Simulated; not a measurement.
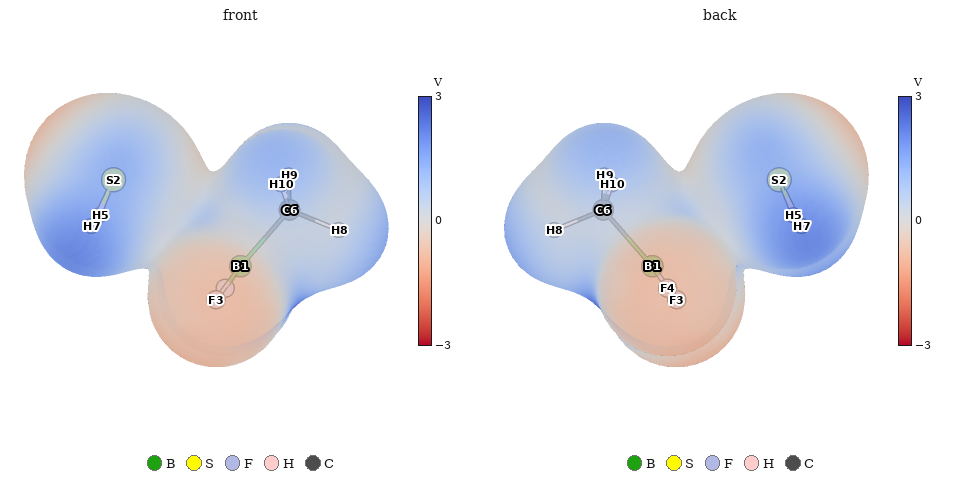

Figure 1: CH₃BF₂···H₂S. The molecular electrostatic potential painted on the density surface at 0.004 e/bohr³, seen from the front and from behind; the colour scale runs from red (negative) to blue (positive).

The product side of a reaction path; geometry: PBE0-D4/def2-TZVP.

These are results of an electronic-structure code, RKS PBE0-D4/def2-TZVPP, not measurements.

The calculation's input:

```
crystal:
  periodic: [false, false, false]
  atoms:
    - {symbol: B, position_ang: [-0.011110, -0.883012, 0.258142]}
    - {symbol: S, position_ang: [1.220152, 1.620643, -1.236434]}
    - {symbol: F, position_ang: [-0.047485, -1.534708, -0.897736]}
    - {symbol: F, position_ang: [1.116884, -1.006303, 0.946914]}
    - {symbol: H, position_ang: [2.352569, 1.210218, -0.644977]}
    - {symbol: C, position_ang: [-1.257955, -0.157192, 0.837004]}
    - {symbol: H, position_ang: [1.359967, 0.741622, -2.240621]}
    - {symbol: H, position_ang: [-1.852020, -0.877088, 1.412559]}
    - {symbol: H, position_ang: [-0.979980, 0.649409, 1.515866]}
    - {symbol: H, position_ang: [-1.900922, 0.236310, 0.049282]}
basis:
  gaussian: {orbitals: def2-TZVPP}
hamiltonian: {xc: pbe0, dispersion: d4}
output: {orbitals: {seedname: orbitals}}
```

Command:

```sh
dft run in.yaml --threads 4 --pin off --events-out ev --progress --plain --max-ram 9574MiB
```

**Which sites attract a positive test charge, and which a negative one?**

A positive charge is drawn to the negative regions and a negative charge to the positive ones. The most negative region (about −0.8 V) lies over F3 and F4, the most positive (about +2.3 V) over B1.

Timing: the PBE0-D4/def2-TZVPP run behind this (10 atoms in its input) needed 6.5 s of wall time on 4 threads of Intel Xeon at 2.5 GHz. The host was shared, and the program was a development build.
